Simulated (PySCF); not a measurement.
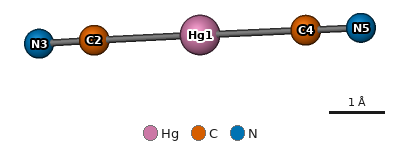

This is the input geometry for a relaxation of HgC2N2. A ball-and-stick model, seen at a tilt.

The start comes from GFN2-xTB.

Theory: PBE0-D3(BJ)/def2-SVP geometry optimisation, gas phase in PySCF 2.14.0, density-fitted response routines.

```xyz
5

Hg    0.0063    0.0044    0.0002
C     0.0060    0.0122    2.1869
N    -0.0070    0.0161    3.3308
C    -0.0006   -0.0106   -2.1869
N    -0.0047   -0.0221   -3.3310
```

What does the optimiser find from here?

The largest moves after the best rigid fit, 0.17 Å, are those of C2 and C4. Largest moves by element: C 0.17 Å, N 0.16 Å. Hg stays in place. Among the contacts that change: Hg1–C2 2.187 → 2.016 Å, C2–N3 1.144 → 1.160 Å. Over 4 geometry steps the energy falls by 10.7 kcal/mol. Largest force component: 4.4 eV/Å at the start, 0.0083 eV/Å at the end.

The structure at the end:

```xyz
5

Hg    0.0027    0.0015    0.0000
C     0.0035    0.0117    2.0157
N    -0.0032    0.0165    3.1757
C    -0.0005   -0.0103   -2.0157
N    -0.0025   -0.0194   -3.1757
```

The end point in the same view:

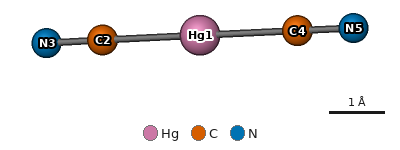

Timing: the PBE0-D3(BJ)/def2-SVP geometry optimisation behind this (5 atoms in its input) took 20 s of wall time on one thread (processor not recorded).
